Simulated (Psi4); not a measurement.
Run report: BN2H5, energy and gradient calculation

System: BN2H5, multiplicity 3.
Method: B3LYP/6-31G*, UKS (Psi4 1.11).

The run did not end well. The geometry is that of the parent species in another charge or spin state. The geometry comes from this level: PBE0-D4/def2-TZVP.

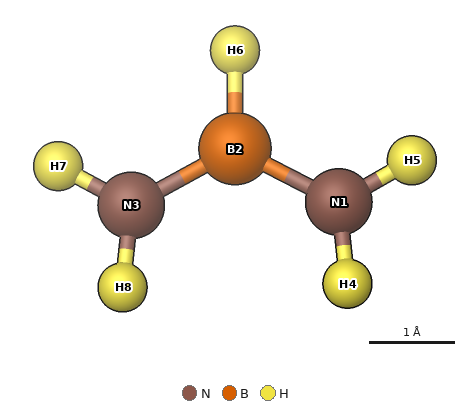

**Figure 1.** The structure as given in the input (ball-and-stick view, seen at a tilt; atoms are numbered from 1 in the order of the input).

## The input (run.py)
```python
import numpy as np
from ase.calculators.psi4 import Psi4
from ase import Atoms

atoms = Atoms(['N', 'B', 'N', 'H', 'H', 'H', 'H', 'H'], positions=[
    [-0.971000, 0.516500, -0.581100],
    [0.194200, 0.386600, 0.200500],
    [0.848200, -0.845200, 0.401400],
    [-1.426800, -0.244500, -1.053400],
    [-1.423900, 1.400900, -0.713700],
    [0.649700, 1.368600, 0.718000],
    [1.676700, -0.919800, 0.960900],
    [0.545000, -1.720300, 0.011600],
])
calc = Psi4(atoms=atoms, method='b3lyp', basis='6-31G*', memory='1600MB', num_threads=1, charge=0, multiplicity=3, label='bh5n2', reference='uks')
calc.psi4.set_options({'puream': True, 'e_convergence': 1e-09, 'd_convergence': 1e-08, 'scf_type': 'pk', 'dft_radial_points': 99, 'dft_spherical_points': 590, 'maxiter': 100})
atoms.calc = calc

forces = atoms.get_forces()
print(f'energy: {atoms.get_potential_energy():.6f} eV')
print('forces / eV A^-1')
print(np.round(forces, 5))
```

Machine: 1 thread of AMD EPYC (Zen 3), 24 GiB of memory available, shared host.

Launch command:
```bash
python run.py
```

## What the program printed
```
gradient() will perform analytic gradient computation.

   => Loading Basis Set <=

    Name: 6-31G*
    Role: ORBITAL
    Keyword: BASIS

         ---------------------------------------------------------
                                   SCF
                              UKS Reference
                        1 Threads,   1525 MiB Core
         ---------------------------------------------------------

  ==> Geometry <==

    Molecular point group: c1
    Full point group: C1

    Geometry (in Angstrom), charge = 0, multiplicity = 3:

       Center              X                  Y                   Z               Mass
    ------------   -----------------  -----------------  -----------------  -----------------
         N           -0.980971530905     0.527000920670    -0.572333917466    14.003074004430
         B            0.184228469095     0.397100920670     0.209266082534    11.009305360000
         N            0.838228469095    -0.834699079330     0.410166082534    14.003074004430
         H           -1.436771530905    -0.233999079330    -1.044633917466     1.007825032230
         H           -1.433871530905     1.411400920670    -0.704933917466     1.007825032230
         H            0.639728469095     1.379100920670     0.726766082534     1.007825032230
         H            1.666728469095    -0.909299079330     0.969666082534     1.007825032230
         H            0.535028469095    -1.709799079330     0.020366082534     1.007825032230

  Running in c1 symmetry.

  Rotational constants: A =      1.77914  B =      0.30367  C =      0.25940 [cm^-1]
  Rotational constants: A =  53337.33851  B =   9103.90542  C =   7776.56009 [MHz]
  Nuclear repulsion =   68.852594815844668

  Charge       = 0
  Multiplicity = 3
  Electrons    = 24
  Nalpha       = 13
  Nbeta        = 11

  ==> Algorithm <==

  SCF Algorithm Type is PK.
  DIIS enabled.
  MOM disabled.
  Fractional occupation disabled.
  Guess Type is SAD.
  Energy threshold   = 1.00e-09
  Density threshold  = 1.00e-08
  Integral threshold = 1.00e-12

  ==> Primary Basis <==

  Basis Set: 6-31G*
    Blend: 6-31G*
    Number of shells: 28
    Number of basis functions: 52
    Number of Cartesian functions: 55
    Spherical Harmonics?: true
    Max angular momentum: 2

  ==> DFT Potential <==

   => LibXC <=

    Version 7.1.2

   => Composite Functional: B3LYP <=

    B3LYP Hyb-GGA Exchange-Correlation Functional

    Deriv               =              1
    GGA                 =           TRUE
    Meta                =          FALSE

    Exchange Hybrid     =           TRUE
    MP2 Hybrid          =          FALSE

   => Exchange Functionals <=

    0.0800   Slater exchange
    0.7200         Becke 88

   => Exact (HF) Exchange <=

    0.2000               HF

   => Correlation Functionals <=

    0.1900   Vosko, Wilk & Nusair (VWN5_RPA)
    0.8100   Lee, Yang & Parr

   => LibXC Density Thresholds  <==

    XC_HYB_GGA_XC_B3LYP:  1.00E-15

   => Molecular Quadrature <=

    Radial Scheme          =       TREUTLER
    Pruning Scheme         =           NONE
    Nuclear Scheme         =       TREUTLER

    Blocking Scheme        =         OCTREE
    BS radius alpha        =              1
    Pruning alpha          =              1
    Radial Points          =             99
    Spherical Points       =            590
    Total Points           =         442574
    Total Blocks           =           3175
    Max Points             =            256
    Max Functions          =             52
    Weights Tolerance      =       1.00E-15

  ==> Integral Setup <==

  Using in-core PK algorithm.
   Calculation information:
      Number of atoms:                   8
      Number of AO shells:              28
      Number of primitives:             65
      Number of atomic orbitals:        55
      Number of basis functions:        52

      Integral cutoff                 1.00e-12
      Number of threads:                 1

  Performing in-core PK
  Using 1900262 doubles for integral storage.
  We computed 81633 shell quartets total.
  Whereas there are 82621 unique shell quartets.

  ==> DiskJK: Disk-Based J/K Matrices <==

    J tasked:                  Yes
    K tasked:                  Yes
    wK tasked:                  No
    Memory [MiB]:              532
    Schwarz Cutoff:          1E-12

  Cached 100.0% of DFT collocation blocks in 0.598 [GiB].

  Minimum eigenvalue in the overlap matrix is 1.0972800807E-02.
  Reciprocal condition number of the overlap matrix is 2.4140496612E-03.
    Using symmetric orthogonalization.

  ==> Pre-Iterations <==

  SCF Guess: Superposition of Atomic Densities via on-the-fly atomic UHF (no occupation information).

   -------------------------
    Irrep   Nso     Nmo
   -------------------------
     A         52      52
   -------------------------
    Total      52      52
   -------------------------

  ==> Iterations <==

                        Total Energy        Delta E     RMS |[F,P]|

   @UKS iter SAD:  -136.86503484674040   -1.36865e+02   0.00000e+00
   @UKS iter   1:  -136.88150206992941   -1.64672e-02   1.48835e-02 ADIIS/DIIS
   @UKS iter   2:  -136.67698258644600    2.04519e-01   1.89284e-02 ADIIS/DIIS
   @UKS iter   3:  -137.18480782628794   -5.07825e-01   1.75323e-03 ADIIS/DIIS
   @UKS iter   4:  -137.18927742715164   -4.46960e-03   8.64000e-04 ADIIS/DIIS
   @UKS iter   5:  -137.19020784096435   -9.30414e-04   1.12474e-04 ADIIS/DIIS
   @UKS iter   6:  -137.19021399405969   -6.15310e-06   1.15679e-04 ADIIS/DIIS
   @UKS iter   7:  -137.19022714816325   -1.31541e-05   6.49961e-05 DIIS
   @UKS iter   8:  -137.19023327327037   -6.12511e-06   7.13794e-06 DIIS
   @UKS iter   9:  -137.19023340299128   -1.29721e-07   1.24463e-06 DIIS
[... 81 lines of further cycles ...]
   @UKS iter  91:  -137.19023329455945   -8.96699e-09   2.22013e-06 DIIS
   @UKS iter  92:  -137.19023326816153    2.63979e-08   3.36528e-06 DIIS
   @UKS iter  93:  -137.19023328004647   -1.18849e-08   7.44102e-07 DIIS
   @UKS iter  94:  -137.19023319033840    8.97081e-08   3.71757e-07 DIIS
   @UKS iter  95:  -137.19023330024601   -1.09908e-07   1.24140e-05 DIIS
   @UKS iter  96:  -137.19023332519347   -2.49475e-08   4.75330e-06 DIIS
   @UKS iter  97:  -137.19023332244672    2.74676e-09   4.52300e-06 DIIS
   @UKS iter  98:  -137.19023332405621   -1.60949e-09   4.68011e-06 DIIS
   @UKS iter  99:  -137.19023331009959    1.39566e-08   3.84047e-06 DIIS
   @UKS iter 100:  -137.19023332364242   -1.35428e-08   2.69149e-06 DIIS

PsiException: Could not converge SCF iterations in 100 iterations.

  Failed to converge.
```

## Standard output
```
psi4.driver.p4util.exceptions.SCFConvergenceError: Could not converge SCF iterations in 100 iterations.
```

## Outcome

| quantity | value |
| --- | --- |
| outcome | not converged |
| wall time | 1.9 min |
| peak memory | 0.88 GiB |

## What went wrong

The run did not converge: “psi4.driver.p4util.exceptions.SCFConvergenceError: Could not converge SCF iterations in 100 iterations.” Its last values are not results.
